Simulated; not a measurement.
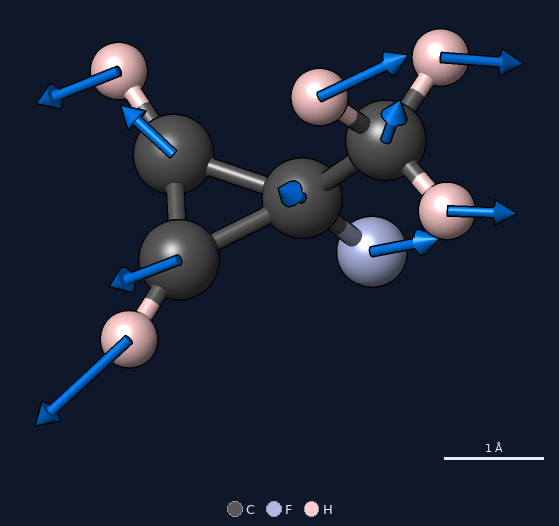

A relaxation of C$_{4}$H$_{5}$F (coarse preliminary run). The starting structure is drawn; blue arrows show the displacements, 10 times their true length. The two geometries are superimposed by the best rigid fit.

A ball-and-stick model, seen at a tilt.

The start comes from a force field.

Method: RKS PBE-D4/def2-SVP.

Input file:
```yaml
crystal:
  periodic: [false, false, false]
  atoms:
    - {symbol: C, position_ang: [-0.629400, -1.048500, -0.327800]}
    - {symbol: C, position_ang: [0.339700, -0.133600, 0.299400]}
    - {symbol: F, position_ang: [1.211700, -0.766400, 1.128500]}
    - {symbol: C, position_ang: [0.108100, 1.240400, 0.623500]}
    - {symbol: C, position_ang: [0.836500, 1.024000, -0.397400]}
    - {symbol: H, position_ang: [-1.274600, -1.490500, 0.427300]}
    - {symbol: H, position_ang: [-0.159600, -1.774000, -0.935900]}
    - {symbol: H, position_ang: [-1.325400, -0.436000, -1.000400]}
    - {symbol: H, position_ang: [-0.474900, 1.913600, 1.314500]}
    - {symbol: H, position_ang: [1.451100, 1.419700, -1.128700]}
basis:
  gaussian: {orbitals: def2-SVP}
hamiltonian: {xc: pbe, dispersion: d4}
relax: {f_tol: 0.03, max_steps: 200}
```

Launched with:
```bash
dft run in.yaml --threads 2 --pin off --events-out ev --progress --plain --max-ram 4352MiB
```

### Atoms of which element are displaced furthest, and by how much?

Hydrogen: up to 0.14 Å, against 0.09 Å for carbon.

### What did the optimiser do to the structure, and how much energy did it gain?

Over 5 geometry steps the energy falls by 0.463 eV. The largest force component goes from 3.3 to 0.01 eV/Å. The largest move after the best rigid fit is that of H10, 0.14 Å. By element the largest moves are H 0.14 Å, C 0.09 Å, F 0.08 Å. Near-neighbour distances that change, for instance: C5–H10 1.034 → 1.097 Å, C1–H7 1.057 → 1.109 Å, C2–C4 1.431 → 1.482 Å, C4–C5 1.273 → 1.321 Å. Bond angles that change, for instance: H6–C1–H7 112.6° → 107.5°, C1–C2–C5 121.4° → 126.2°, C2–C4–H9 142.8° → 147.4°. Cost: 12 s on 2 threads of Arm Neoverse V1, with other jobs on the host.
